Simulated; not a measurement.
# 4-layer alpha-Ga2S3 ferroelectric layer (AB) in a perpendicular field

What dipole does a perpendicular field induce in the 4-layer alpha-Ga2S3 ferroelectric layer (AB)? A positive field points along +c.

Program: an electronic-structure code. Level of theory: plane-wave DFT, PBE-D3(BJ), built-in PAW. Results are calculated unless marked as measured.

## 1. Set-up

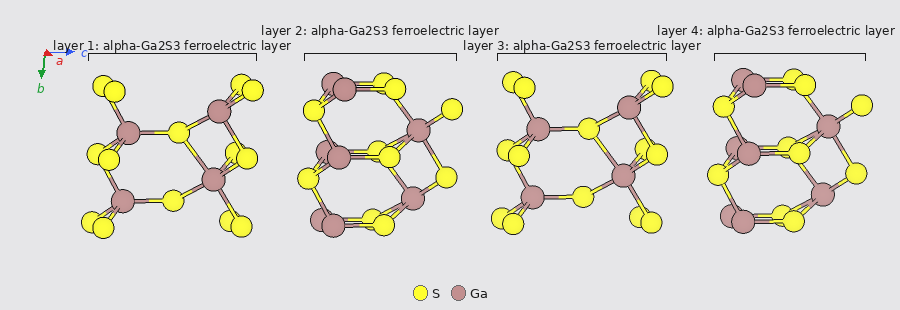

The cell as given, from the side, with the c axis across the page (sulfur yellow, gallium pink). 1×2×1 cells are drawn. Bonds to atoms that aren't drawn are left out. Some periodic images of atoms are drawn too.

The cell holds 20 atoms: 12 S and 8 Ga. Its edges and angles: a = 3.650 Å, b = 3.650 Å, c = 98.617 Å, α = 90.0°, β = 90.0°, γ = 120.0°. Regions: layer 1: alpha-Ga2S3 ferroelectric layer, 5 atoms (3 S and 2 Ga); layer 2: alpha-Ga2S3 ferroelectric layer, 5 atoms (3 S and 2 Ga); layer 3: alpha-Ga2S3 ferroelectric layer, 5 atoms (3 S and 2 Ga); layer 4: alpha-Ga2S3 ferroelectric layer, 5 atoms (3 S and 2 Ga). Vacuum lies along c.

## 2. Relaxing the slab

The starting cell is a guess, so the in-plane lattice and the atoms are relaxed first, with the slab cut off from its images along the normal.

The input, input.yaml:

```yaml
crystal:
  lattice:
    - [3.65, 0.0, 0.0]
    - [-1.825, 3.1609927238, 0.0]
    - [0.0, 0.0, 98.6171419488]
  atoms:
    - { symbol: S, position: [0.0, 0.0, 0.3285432873] }
    - { symbol: Ga, position: [0.3333333333, 0.6666666667, 0.3399764378] }
    - { symbol: S, position: [0.3333333333, 0.6666666667, 0.3629947483] }
    - { symbol: Ga, position: [0.6666666667, 0.3333333333, 0.3787808565] }
    - { symbol: S, position: [0.0, 0.0, 0.3914561376] }
    - { symbol: S, position: [0.6666666667, 0.3333333333, 0.4218768124] }
    - { symbol: Ga, position: [0.0, 0.0, 0.4333099628] }
    - { symbol: S, position: [0.0, 0.0, 0.4563282733] }
    - { symbol: Ga, position: [0.3333333333, 0.6666666667, 0.4721143815] }
    - { symbol: S, position: [0.6666666667, 0.3333333333, 0.4847896626] }
    - { symbol: S, position: [0.0, 0.0, 0.5152103374] }
    - { symbol: Ga, position: [0.3333333333, 0.6666666667, 0.5266434878] }
    - { symbol: S, position: [0.3333333333, 0.6666666667, 0.5496617983] }
    - { symbol: Ga, position: [0.6666666667, 0.3333333333, 0.5654479065] }
    - { symbol: S, position: [0.0, 0.0, 0.5781231876] }
    - { symbol: S, position: [0.6666666667, 0.3333333333, 0.6085438624] }
    - { symbol: Ga, position: [0.0, 0.0, 0.6199770128] }
    - { symbol: S, position: [0.0, 0.0, 0.6429953234] }
    - { symbol: Ga, position: [0.3333333333, 0.6666666667, 0.6587814315] }
    - { symbol: S, position: [0.6666666667, 0.3333333333, 0.6714567127] }
  periodic: [true, true, false]
kpoints:
  mp_grid: { grid: [12, 12, 1] }
hamiltonian:
  xc: pbe
  dispersion: d3bj
scf:
  occupations: { method: fermi_dirac, width: 0.05 }
  convergence: { dr2_threshold: 1.0e-09 }
relax:
  f_tol: 0.004
  max_steps: 90
  cell: {}
output:
  write_potential: true
  write_density: true
  volumetric_format: npy
```

The run is started by

```bash
$ dft run input.yaml --threads 4 --pin off --max-ram 16384MiB --backend cpu --events-out ev --progress --plain --runs-dir out
```

Numbers of over 12 decimals in the logs are rounded to 6 here.

The program printed:

```text
Warning: relax.cell: scf.convergence.dr2_threshold = 1e-9 eV is looser than the 1.04169817339e-10 eV advised for a relaxation that steers and ends on the stress (1e-10 eV for each atom of the cell: 20, times the square of relax.cell.stress_2d_tol = 0.05 N/m over 43.8 Å (the atoms' height at the walk's start and 5 Å past either face), 1.141e-2 GPa, over a crystal's default 0.05). What an SCF threshold leaves in a stress goes as its square root, and in the free energy as the threshold itself, and one threshold admits the most on a small cell: [figures from the program's tests cut] Set scf.convergence.dr2_threshold to 1.04169817339e-10 eV or tighter. [rest of the remark cut]
Engine: dft, aarch64-unknown-linux-gnu
Pseudopotentials: kind: paw
Pseudopotential: S, paw, valence charge 6, recommended cutoff 420 eV (normal), S.paw
Pseudopotential: Ga, paw, valence charge 13, recommended cutoff 420 eV (normal), Ga.paw
Functional definition: PBE
  parameter kappa = 0.804
  parameter beta = 0.066725
  exchange = pbe_x(kappa = kappa, mu = beta*pi^2/3)
  correlation = pbe_c(beta = beta)
Crystal: 20 atoms, lattice volume = 1137.807 Å³
Basis set: ecut = 420 eV, 21881 PW (Γ), exchange–correlation on 50×50×1350 points (8 copies of the dense FFT grid, shifted against one another)
Bands: 108, of which v1, the nominal top of the filled ones, is band 88 counted from 1 (87 counted from 0)
Symmetry: 6 space group operations
Space group: P3m1 (ITA 156), of the structure as read, at distance tolerance 1.0e-4 Å
k-points: 19 of 144 (time reversal used)
Non-local potential: S, projectors of the file, l = 0: 2, l = 1: 2, l = 2: 2
Non-local potential: Ga, projectors of the file, l = 0: 2, l = 1: 2, l = 2: 3, l = 3: 1
PAW form: soft (Blöchl's): semilocal exchange-correlation on the pseudo side does not see the compensation charge
PAW one-centre angular grid: S, 110 points (default); XC on 64 Gauss nodes
PAW one-centre angular grid: Ga, 590 points (default); XC on 64 Gauss nodes
Initial density: superposition of atomic densities (neutral atoms: chi_scale 0, normalization atom), corrected by the library's trained network
Initial wavefunctions: pseudopotential atomic-orbital guess
Functional: x = pbe(κ = 0.804, μ = 0.219515), c = pbe(β = 0.066725)
SCF iter   1: F=—  HF=-41106.021602 eV  |F-HF|=—  |Δ(HF+E_count)|=         —  Δρ=1.34e-3  dr2=1.86e0  ethr=1.77e-3  ⟨swp⟩=8.8  Hψ=10996  notcnv=0  defer=94
preconditioner: auto → Resta (q_TF=auto, 1.999 Å⁻¹)  ε∞=2.2  [insulator: Δε(μ)=0.591 eV  Ē_g=13.478 eV  σ=0.050 eV  W_gap=0.99  n_scr=104 (ndim 8)  ℏωp=14.6 eV  f_vac=0.623  D(μ)=0.01/eV (n_scr^D=0)  ε∞_Penn≈2.2  vacuum switching on, ρ_ref=1.3e-2 e/Å³]
SCF iter   2: F=—  HF=-41135.657888 eV  |F-HF|=—  |Δ(HF+E_count)|=    2.96e1  Δρ=5.57e-2  dr2=1.91e4  ethr=1.06e-3  ⟨swp⟩=8.5  Hψ=4049  notcnv=0  defer=212  recentre
preconditioner: auto → LDOS  [metal: Δε(μ)=0.014 eV  Ē_g=12.936 eV  σ=0.050 eV  W_gap=0.07  n_scr=104 (ndim 8)  ℏωp=14.6 eV  f_vac=0.623  D(μ)=10.40/eV (n_scr^D=40)  β→1.0]
SCF iter   3: F=—  HF=-41105.996823 eV  |F-HF|=—  |Δ(HF+E_count)|=    2.97e1  Δρ=7.37e-4  dr2=1.58e0  ethr=1.06e-3  ⟨swp⟩=4.4  Hψ=3394  notcnv=0  defer=105
SCF iter   4: F=—  HF=-41105.989049 eV  |F-HF|=—  |Δ(HF+E_count)|=   7.77e-3  Δρ=6.86e-4  dr2=1.42e0  ethr=8.97e-4  ⟨swp⟩=1.7  Hψ=2481  notcnv=0  defer=120
SCF iter   5: F=—  HF=-41105.989070 eV  |F-HF|=—  |Δ(HF+E_count)|=   2.17e-5  Δρ=5.26e-4  dr2=1.46e0  ethr=8.07e-4  ⟨swp⟩=1.8  Hψ=2382  notcnv=0  defer=112
SCF iter   6: F=—  HF=-41105.979651 eV  |F-HF|=—  |Δ(HF+E_count)|=   9.42e-3  Δρ=4.90e-4  dr2=1.39e0  ethr=8.07e-4  ⟨swp⟩=1.9  Hψ=2054  notcnv=0  defer=111
SCF iter   7: F=—  HF=-41105.969896 eV  |F-HF|=—  |Δ(HF+E_count)|=   9.76e-3  Δρ=4.63e-4  dr2=1.33e0  ethr=7.88e-4  ⟨swp⟩=1.7  Hψ=2180  notcnv=0  defer=112
SCF iter   8: F=—  HF=-41105.962231 eV  |F-HF|=—  |Δ(HF+E_count)|=   7.66e-3  Δρ=4.54e-4  dr2=1.28e0  ethr=7.53e-4  ⟨swp⟩=1.6  Hψ=2132  notcnv=0  defer=118
SCF iter   9: F=—  HF=-41105.957826 eV  |F-HF|=—  |Δ(HF+E_count)|=   4.40e-3  Δρ=4.47e-4  dr2=1.24e0  ethr=7.25e-4  ⟨swp⟩=1.5  Hψ=2139  notcnv=0  defer=123
SCF iter  10: F=—  HF=-41105.923882 eV  |F-HF|=—  |Δ(HF+E_count)|=   3.39e-2  Δρ=4.51e-4  dr2=9.93e-1  ethr=7.07e-4  ⟨swp⟩=1.7  Hψ=1971  notcnv=0  defer=123
SCF iter  11: F=—  HF=-41105.875486 eV  |F-HF|=—  |Δ(HF+E_count)|=   4.84e-2  Δρ=6.13e-4  dr2=6.22e-1  ethr=5.64e-4  ⟨swp⟩=2.4  Hψ=2694  notcnv=0  defer=174
SCF iter  12: F=—  HF=-41105.888356 eV  |F-HF|=—  |Δ(HF+E_count)|=   1.29e-2  Δρ=2.45e-3  dr2=1.47e1  ethr=3.53e-4  ⟨swp⟩=2.6  Hψ=2580  notcnv=0  defer=190  recentre
SCF iter  13: F=—  HF=-41105.864833 eV  |F-HF|=—  |Δ(HF+E_count)|=   2.35e-2  Δρ=4.67e-4  dr2=5.87e-1  ethr=3.53e-4  ⟨swp⟩=1.8  Hψ=2453  notcnv=0  defer=181
SCF iter  14: F=—  HF=-41105.836896 eV  |F-HF|=—  |Δ(HF+E_count)|=   2.79e-2  Δρ=3.22e-4  dr2=9.35e-2  ethr=3.33e-4  ⟨swp⟩=2.4  Hψ=2484  notcnv=0  defer=183
SCF iter  15: F=—  HF=-41105.838689 eV  |F-HF|=—  |Δ(HF+E_count)|=   1.79e-3  Δρ=4.27e-4  dr2=4.34e-1  ethr=5.31e-5  ⟨swp⟩=1.8  Hψ=2419  notcnv=0  defer=185  recentre
SCF iter  16: F=—  HF=-41105.847547 eV  |F-HF|=—  |Δ(HF+E_count)|=   8.86e-3  Δρ=3.91e-4  dr2=4.27e-1  ethr=5.31e-5  ⟨swp⟩=1.6  Hψ=1932  notcnv=0  defer=185
SCF iter  17: F=—  HF=-41105.841539 eV  |F-HF|=—  |Δ(HF+E_count)|=   6.01e-3  Δρ=3.20e-4  dr2=3.19e-1  ethr=5.31e-5  ⟨swp⟩=1.6  Hψ=2405  notcnv=0  defer=179
SCF iter  18: F=—  HF=-41105.846972 eV  |F-HF|=—  |Δ(HF+E_count)|=   5.43e-3  Δρ=3.80e-4  dr2=4.40e-1  ethr=5.31e-5  ⟨swp⟩=1.3  Hψ=1892  notcnv=0  defer=179
SCF iter  19: F=—  HF=-41105.838138 eV  |F-HF|=—  |Δ(HF+E_count)|=   8.83e-3  Δρ=2.40e-4  dr2=1.64e-1  ethr=5.31e-5  ⟨swp⟩=1.3  Hψ=1916  notcnv=0  defer=179
SCF iter  20: F=—  HF=-41105.836805 eV  |F-HF|=—  |Δ(HF+E_count)|=   1.33e-3  Δρ=1.48e-4  dr2=6.05e-2  ethr=5.31e-5  ⟨swp⟩=1.3  Hψ=2467  notcnv=0  defer=180
SCF iter  21: F=—  HF=-41105.837039 eV  |F-HF|=—  |Δ(HF+E_count)|=   2.34e-4  Δρ=2.04e-4  dr2=1.30e-1  ethr=3.44e-5  ⟨swp⟩=1.4  Hψ=2028  notcnv=0  defer=180
SCF iter  22: F=—  HF=-41105.836203 eV  |F-HF|=—  |Δ(HF+E_count)|=   8.36e-4  Δρ=2.91e-5  dr2=1.51e-3  ethr=3.44e-5  ⟨swp⟩=1.2  Hψ=1861  notcnv=0  defer=180
SCF iter  23: F=—  HF=-41105.836187 eV  |F-HF|=—  |Δ(HF+E_count)|=   1.56e-5  Δρ=3.73e-5  dr2=3.66e-3  ethr=8.57e-7  ⟨swp⟩=1.5  Hψ=2322  notcnv=0  defer=180
SCF iter  24: F=—  HF=-41105.836174 eV  |F-HF|=—  |Δ(HF+E_count)|=   1.25e-5  Δρ=2.57e-5  dr2=2.09e-3  ethr=8.57e-7  ⟨swp⟩=1.1  Hψ=1853  notcnv=0  defer=180
[...]
SCF iter   3: F=—  HF=-41106.435169 eV  |F-HF|=—  |Δ(HF+E_count)|=   9.16e-7  Δρ=7.38e-6  dr2=8.71e-7  ethr=5.82e-10  ⟨swp⟩=2.0  Hψ=3727  notcnv=0
SCF iter   4: F=—  HF=-41106.435168 eV  |F-HF|=—  |Δ(HF+E_count)|=   3.62e-7  Δρ=3.29e-6  dr2=9.31e-7  ethr=4.95e-10  ⟨swp⟩=2.8  Hψ=4085  notcnv=0
SCF iter   5: F=—  HF=-41106.435168 eV  |F-HF|=—  |Δ(HF+E_count)|=   1.51e-7  Δρ=7.13e-7  dr2=5.52e-8  ethr=4.95e-10  ⟨swp⟩=3.2  Hψ=3967  notcnv=0
SCF iter   6: F=—  HF=-41106.435168 eV  |F-HF|=—  |Δ(HF+E_count)|=   1.46e-9  Δρ=4.71e-7  dr2=2.78e-8  ethr=3.14e-11  ⟨swp⟩=2.9  Hψ=3856  notcnv=0
SCF iter   7: F=—  HF=-41106.435168 eV  |F-HF|=—  |Δ(HF+E_count)|=  9.31e-10  Δρ=1.48e-7  dr2=3.60e-9  ethr=1.58e-11  ⟨swp⟩=2.5  Hψ=2897  notcnv=0
iter 8 met the thresholds in force, and the SCF goes on: an eigenvalue changes by 2.42 meV, over its tolerance of 1.31 meV (output.eigenvalues, Limitations)
SCF iter   8: F=-41106.435168 eV  HF=-41106.435168 eV  |F-HF|=5.81e-9  |Δ(HF+E_count)|=   1.40e-9  Δρ=6.41e-8  dr2=5.06e-10  ethr=1.00e-12  ⟨swp⟩=15.4  Hψ=18697  notcnv=0
iter 9 met the thresholds in force, and the SCF goes on: an eigenvalue changes by 1.15 meV, over its tolerance of 1.09 meV (output.eigenvalues, Limitations)
SCF iter   9: F=-41106.435168 eV  HF=-41106.435168 eV  |F-HF|=3.26e-9  |Δ(HF+E_count)|=   3.01e-9  Δρ=2.79e-8  dr2=5.01e-11  ethr=1.00e-12  ⟨swp⟩=7.9  Hψ=12699  notcnv=0
Mixer restart at iter 9: flushing history
SCF iter  10: F=-41106.435168 eV  HF=-41106.435168 eV  |F-HF|=5.13e-7  |Δ(HF+E_count)|=   3.23e-9  Δρ=4.11e-7  dr2=5.18e-7  ethr=1.00e-12  ⟨swp⟩=2.0  Hψ=2346  notcnv=0  κ⁻¹=1.0e0(r=1)
SCF iter  11: F=-41106.435168 eV  HF=-41106.435168 eV  |F-HF|=1.39e-9  |Δ(HF+E_count)|=   1.78e-9  Δρ=5.55e-8  dr2=5.42e-10  ethr=1.00e-12  ⟨swp⟩=8.5  Hψ=12649  notcnv=0
SCF 10 converged in 11 iterations: F = -41106.435168 eV  dr2 = 5.42e-10
relax step  10: F+E_penalty+E_count = -41106.43516810 eV  Δ(F+E_penalty+E_count) = +2.153e-3 eV  max|allowed force component| = 6.725e-4 eV/Å  Δτ_max = 0.0000 Å  P = +0.007 N/m  Ω = 1108.876 Å³  fix = [c, alpha, beta]  reactions: c +0.000 N/m  stress off target by 6.72e-3 N/m on what of the cell is left free  SCF on the basis re-selected at this cell (its energy is not comparable with the rows above)  (11 SCF iters)
basis re-selected at this cell: Δ(F+E_penalty+E_count) = +2.153e-3 eV, ΔP = +0.007 N/m vs the last step (what re-selecting the basis moved, of the pressure what is left beyond the Pulay correction that the steps carried, after the strain that the cell walked since its last selection, with what the two solves' SCF thresholds leave and, on support functions, any second-order correction that the steps lacked; it is no m [...]
WARN: The output density's exchange-correlation potential varies sharply where the density is thin. Do not read a vacuum level from v_tot or v_xc, or from such a field of the output density. On a cell that repeats whose density bears no net charge and no dipole along the vacuum's axis use v_es (v_loc + v_h of the components); under efield.dipole_correction with no amplitude use v_es + v_field, which holds any externa [...]
SCF converged after 11 iterations
an eigenvalue changed by more than its tolerance at an iteration that met the thresholds in force, so the SCF went on 2 times, its first undamped step at iteration 9: the last check found none over its tolerance
Free energy (F): -41106.435168 eV
Harris-Foulkes:  -41106.435168 eV  (|F-HF|=1.39e-9)
Internal energy: -41106.425109 eV  (E = F + TS)
E sigma→0 (E₀):  -41106.430138 eV
Entropy (-TS):   -0.010060 eV (-0.503 meV/atom)
Fermi energy:    -5.175917 eV
--- Per-component energies (eV) ---
  E_band       = -2742.211783
  E_kinetic    = 2206.712866
  E_local      = -3218982.378269  (includes V_loc(G=0)·N_el)
  E_nonlocal   = 3764.756440
  E_hartree    = 1607586.255191
  E_xc         = -1711.546654
  E_vxc        = -1505.845978  (∫ρ·V_xc dr)
  E_paw        = -23143.010464  (= ΣΔE_a)
  E_vpaw       = -3397.971562  (= ΣTr[D̂ρ^β])
  E_aug_tail   = -0.000848  (compensation charges beyond the density's cutoff)
  E_ewald      = 1589178.440999
  E_disp       = -5.654370  (pairwise vdW)
  E_smearing   = -0.010060  (= −TS)
  E_closure    = 0.000000  (closes the sum)
  Σ components = -41106.435168   (vs F -41106.435168, Δ=0.00e0)
--- Forces (eV/Å), atoms counted from 1 ---
  atom   1  S      0.00000000     0.00000000     0.00024729
  atom   2  Ga    -0.00000000    -0.00000000    -0.00020887
  atom   3  S      0.00000000     0.00000000    -0.00004951
  atom   4  Ga     0.00000000     0.00000000    -0.00013295
  atom   5  S     -0.00000000    -0.00000000     0.00009602
  atom   6  S      0.00000000     0.00000000     0.00028656
  atom   7  Ga    -0.00000000    -0.00000000    -0.00021368
  atom   8  S      0.00000000     0.00000000    -0.00067245
  atom   9  Ga     0.00000000    -0.00000000     0.00055842
  atom  10  S     -0.00000000    -0.00000000     0.00006289
  atom  11  S      0.00000000     0.00000000     0.00043401
  atom  12  Ga    -0.00000000    -0.00000000    -0.00040727
  atom  13  S      0.00000000     0.00000000    -0.00022466
  atom  14  Ga     0.00000000     0.00000000    -0.00001416
  atom  15  S     -0.00000000    -0.00000000     0.00018991
  atom  16  S      0.00000000     0.00000000     0.00031214
  atom  17  Ga    -0.00000000    -0.00000000    -0.00046737
  atom  18  S      0.00000000     0.00000000     0.00041673
  atom  19  Ga     0.00000000    -0.00000000    -0.00013558
  atom  20  S     -0.00000000    -0.00000000    -0.00007547
  max |Σ_I F_I| component: 2.03e-6 eV/Å
--- 2D stress c σ (N/m, compression-positive) ---
        0.006721      -0.000000      -0.000000
       -0.000000       0.006721      -0.000000
       -0.000000      -0.000000       0.000000
  P = ½ c Tr σ = 0.0067 N/m
--- Band table (eV; the first three rows and the last of 19) ---
  k-point 0: bands = [... 84 lower, -5.5395, -5.5395, -5.4245, -5.4245, -5.1702, -4.4591, -3.8749, -3.7130, ... 16 higher]
  k-point 1: bands = [... 84 lower, -5.8580, -5.8342, -5.5948, -5.2726, -4.7797, -4.0707, -3.4958, -3.4376, ... 16 higher]
  k-point 2: bands = [... 84 lower, -6.1397, -5.9991, -5.8066, -5.2295, -4.2830, -3.6129, -3.4496, -3.0416, ... 16 higher]
  k-point 18: bands = [... 84 lower, -7.1308, -6.8791, -6.2549, -5.6355, -4.4215, -3.8821, -3.6435, -3.1532, ... 16 higher]
  the weakly bound empty levels are not read free of the cell's end (no_gap_told)
--- Relaxed structure (9 steps of the walk, 9 accepted, 1 SCFs on fresh bases) ---
  F+E_penalty+E_count = -41106.43516810 eV   max|allowed force component| = 6.725e-4 eV/Å   (the final SCF, on the basis selected at the relaxed cell)
  cell:  # Å, volume = 1108.8757 Å³
    - [3.603296, -3.4568072910348263e-18, 0]
    - [-1.801648, 3.120546, 0]
    - [0, 0, 98.6171419488]
  atoms:
    - { symbol: S, position: [0, 0, 0.333632] }
    - { symbol: Ga, position: [0.333333, 0.666667, 0.344351] }
    - { symbol: S, position: [0.333333, 0.666667, 0.366724] }
    - { symbol: Ga, position: [0.666667, 0.333333, 0.382148] }
    - { symbol: S, position: [0, 0, 0.393856] }
    - { symbol: S, position: [0.666667, 0.333333, 0.424786] }
    - { symbol: Ga, position: [0, 0, 0.435352] }
    - { symbol: S, position: [0, 0, 0.457790] }
    - { symbol: Ga, position: [0.333333, 0.666667, 0.473113] }
    - { symbol: S, position: [0.666667, 0.333333, 0.484853] }
    - { symbol: S, position: [0, 0, 0.515096] }
    - { symbol: Ga, position: [0.333333, 0.666667, 0.525663] }
    - { symbol: S, position: [0.333333, 0.666667, 0.548102] }
    - { symbol: Ga, position: [0.666667, 0.333333, 0.563419] }
    - { symbol: S, position: [0, 0, 0.575159] }
    - { symbol: S, position: [0.666667, 0.333333, 0.606129] }
    - { symbol: Ga, position: [0, 0, 0.616697] }
    - { symbol: S, position: [0, 0, 0.639143] }
    - { symbol: Ga, position: [0.333333, 0.666667, 0.654634] }
    - { symbol: S, position: [0.666667, 0.333333, 0.666364] }
```

It took 19 min on 4 threads of Arm Neoverse V2, shared host; peak memory 3.7 GiB; 73 min of CPU time.

(Continued in part 2 of 3.)

[Logs are printed without paths, hosts, clocks, repeated set-up lines and the standing remarks that a program may print on its own settings, such as how far it seeks lower states.]

[Hosts, paths, dates, database ids (printed as entryN), source tags and the programs' standing remarks are cut or masked in the printed files.]

[Maps of the electrostatic potential energy from the program leave out the sawtooth potential of an applied field or a dipole correction, so their vacuum need not be flat; planar profiles and work functions include it.]
